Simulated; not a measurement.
# RuN2: one candidate structure

Aim: relax RuN2 from this start, MgGa2 type (P6_3/mmc, No. 194), and see where it ends.

Method: DFT PBE, scalar-relativistic, plane waves, PAW.

**1. The structure to begin with**

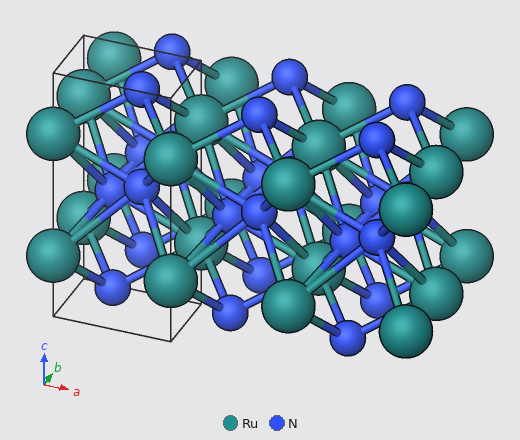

Start, viewed slightly off an axis; ruthenium teal, nitrogen blue. 3×2×1 cells are drawn. Atoms on the faces are drawn again on the opposite ones.

Coordinates:

```
CELL_PARAMETERS angstrom
3.43155 0.00000 0.00000
-1.71578 2.97181 0.00000
0.00000 0.00000 5.51672
ATOMIC_POSITIONS crystal
Ru 0.00000 0.00000 0.25000
Ru 0.00000 0.00000 0.75000
N 0.33333 0.66667 0.45000
N 0.66667 0.33333 0.95000
N 0.33333 0.66667 0.05000
N 0.66667 0.33333 0.55000
```

**2. Quick check of gap, pressure and forces**

input.yaml reads:

```yaml
crystal:
  lattice:
    - [3.4315522157, 0.0, 0.0]
    - [-1.7157761079, 2.9718113932, 0.0]
    - [0.0, 0.0, 5.5167150766]
  atoms:
    - { symbol: Ru, position: [0.0, 0.0, 0.25], spin: 1.0 }
    - { symbol: Ru, position: [0.0, 0.0, 0.75], spin: 1.0 }
    - { symbol: "N", position: [0.3333333333, 0.6666666667, 0.45] }
    - { symbol: "N", position: [0.6666666667, 0.3333333333, 0.95] }
    - { symbol: "N", position: [0.3333333333, 0.6666666667, 0.05] }
    - { symbol: "N", position: [0.6666666667, 0.3333333333, 0.55] }
basis:
  ecutwfc: 420
kpoints:
  mp_grid: { grid: [6, 6, 4] }
hamiltonian:
  xc: pbe
scf:
  occupations: { method: gaussian, width: 0.1 }
  lower_state_search: "off"
output:
  forces: true
  stress: true
  eigenvalues: true
  populations: true
magnetization:
  spin_polarized: true
```

Launch:

```
dft run input.yaml --threads 1 --pin off --max-ram 2560MiB --backend cpu --events-out ev --progress --plain --runs-dir out
```

What it wrote (excerpt; [...] marks lines left out):

```text
[...]
SCF converged after 17 iterations
Magnetization: 0.0000 μB (26.0000 up, 26.0000 down)
Absolute magnetization: 0.0000 μB (∫|ρ↑−ρ↓|, with the PAW one-centre terms)
Spin contamination: 0.0000 ħ² per cell (⟨S²⟩ above its minimum at these occupations)
Per-site moments (μB) at R_I (Å): [(1.9810877432872552e-6, 0.9354340768443483), (1.981087743288926e-6, 0.9354340768443483), (-2.145955391595434e-7, 0.8483396202938276), (-2.1459553909176752e-7, 0.8483396202938276), (-2.1459553917050722e-7, 0.8483396202938276), (-2.1459553905992419e-7, [...]
Free energy (F): -13279.475851 eV
[...]
E sigma→0 (E₀):  -13279.462463 eV
Entropy (-TS):   -0.026775 eV (-4.462 meV/atom)
[...]
  atom   4  N      0.00000000     0.00000000    -0.76007106
  atom   5  N     -0.00000000    -0.00000000     0.76007106
  atom   6  N      0.00000000     0.00000000     0.76007106
[...]
--- Stress (GPa, compression-positive) ---
       -2.123517       0.000000       0.000000
       -0.000000      -2.123517       0.000000
        0.000000       0.000000      -4.058329
  P = ⅓ Tr σ = -2.7685 GPa (-27.685 kbar)
--- Band table (eV; the first three rows and the last of 42) ---
[...]
--- Löwdin populations: 6 sites ---
  site symbol       q [e]    m [muB]
     0     Ru     15.1389     0.0000
     1     Ru     15.1389     0.0000
     2      N      5.3832    -0.0000
     3      N      5.3832    -0.0000
     4      N      5.3832    -0.0000
     5      N      5.3832    -0.0000
  spilling = 0.003647 (of n_electrons = 52.000000)
```

It took 16 s on 1 thread of Intel Xeon at 2.50GHz (Skylake/Cascade Lake), shared host; peak memory 0.38 GiB.

By site:

```csv
atom,Löwdin electrons
Ru1,15.14
Ru2,15.14
N3,5.38
N4,5.38
N5,5.38
N6,5.38
```

The Löwdin counts miss 0.19 of the 52 electrons, which the atomic orbitals do not span, so they are no charges.

The probe gives pressure -2.8 GPa, largest force 0.76 eV/Å, gap on this mesh none (metal). With stress or forces this large, a rough relaxation on a coarse mesh goes ahead of the careful one.

(Part 1 of 3 ends here.)
